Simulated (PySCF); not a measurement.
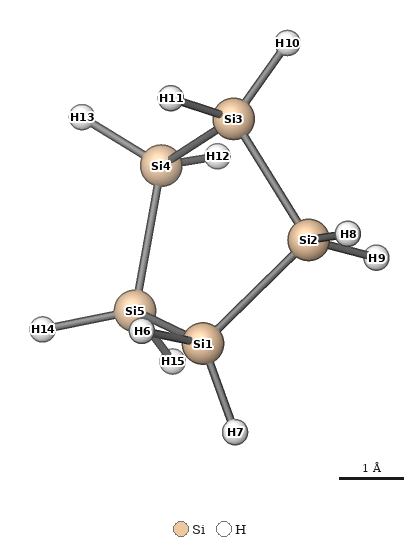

**Figure 1.** The structure (ball-and-stick view, seen at a tilt; atoms are numbered from 1 in the order of the input).

Si₅H₁₀ (charge +1): single-point calculation

- system: Si₅H₁₀, charge +1, multiplicity 2
- method: TPSS/6-31G*, UKS (PySCF 2.14.0)

The geometry is that of the parent species in another charge or spin state. The geometry comes from this level: PBE0-D4/def2-TZVP.

## What the program printed
```
WARN: HOMO -0.278928809137696 >= LUMO -0.278928809137698

WARN: HOMO -0.417809690133274 >= LUMO -0.416894225641849

converged SCF energy = -1453.18817249813  <S^2> = 0.75350896  2S+1 = 2.0035059
Final energy -1453.1881724981336
```

This output came from the following input.

## Input file (input.py)
```python
from pyscf import gto, dft

mol = gto.M(
    atom='''
Si      -1.084060       1.459050       0.707660
Si      -0.059090      -0.250640       1.935200
Si       1.685310      -0.847370       0.493250
Si       0.606660      -0.977730      -1.585910
Si      -1.132210       0.611030      -1.483210
H       -0.194180       2.654660       0.740620
H       -2.428560       1.852980       1.210560
H        0.385250       0.161940       3.294480
H       -1.000910      -1.399120       2.063570
H        2.395090      -2.100510       0.869400
H        2.671440       0.270290       0.461680
H        0.014450      -2.335600      -1.746080
H        1.530020      -0.729740      -2.727130
H       -0.952370       1.690690      -2.492650
H       -2.436840      -0.059940      -1.741430
''',
    basis='6-31g*',
    max_memory=1860,
    spin=1,
    charge=1,
    verbose=3,
)

mf = dft.UKS(mol)
mf.xc = 'tpss'
mf.grids.level = 5
mf.conv_tol = 1e-10
mf.kernel()
if not mf.converged:
    mf = mf.newton().run(mf.mo_coeff, mf.mo_occ)

e_tot = mf.e_tot
print('Final energy', e_tot)
```

Command:
```bash
OMP_NUM_THREADS=1 python input.py
```

## Summary

```csv
quantity,value
outcome,converged
total energy,−1453.188172 hartree
basis functions,110
⟨S²⟩,0.754
hardware,"1 thread of Arm Neoverse V2, 112 GiB of memory available, shared host"
wall time,5 min
peak memory,0.65 GiB
```

## Notes

Further notes kept with the run: dipole of an ion depends on the origin.
